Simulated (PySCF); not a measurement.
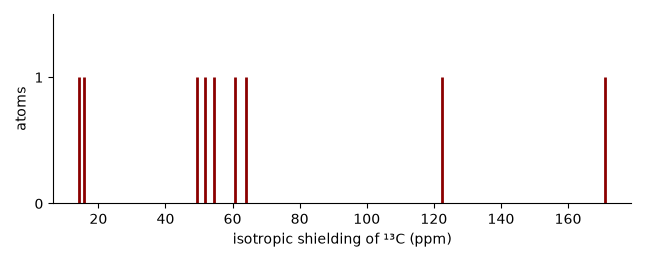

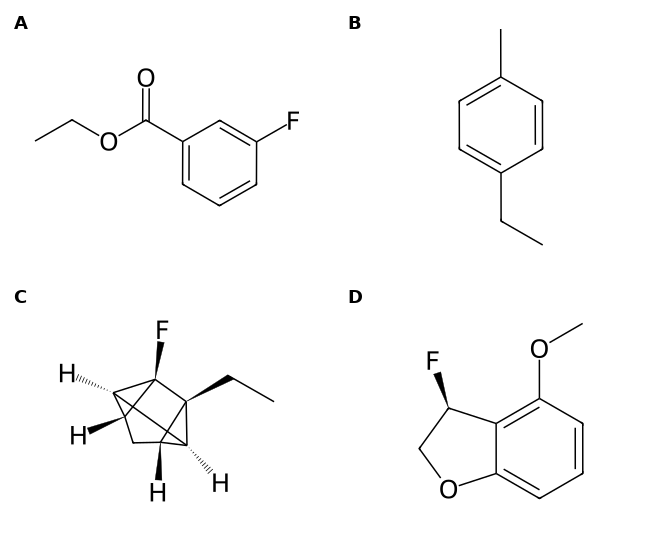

The sticks are computed shieldings of one of the molecules, for one fixed geometry (GFN2-xTB) with near-equal lines merged to their mean. Low shielding means a high chemical shift. Method: GIAO PBE0/pcSseg-1 NMR shielding, non-relativistic, gas phase (PySCF 2.14.0).

> Which molecule gives this pattern?

A, `CCOC(=O)c1cccc(F)c1`. Its 9 C atoms give lines at 14.4, 15.6, 49.4, 51.7, 54.5, 60.8, 64.1, 122.4, 170.9 ppm.

Run times: 4 timed runs behind this (PBE0/pcSseg-1 NMR shielding; inputs of 21 atoms) took 37 to 66 s of wall time each, on one thread (processor not recorded).
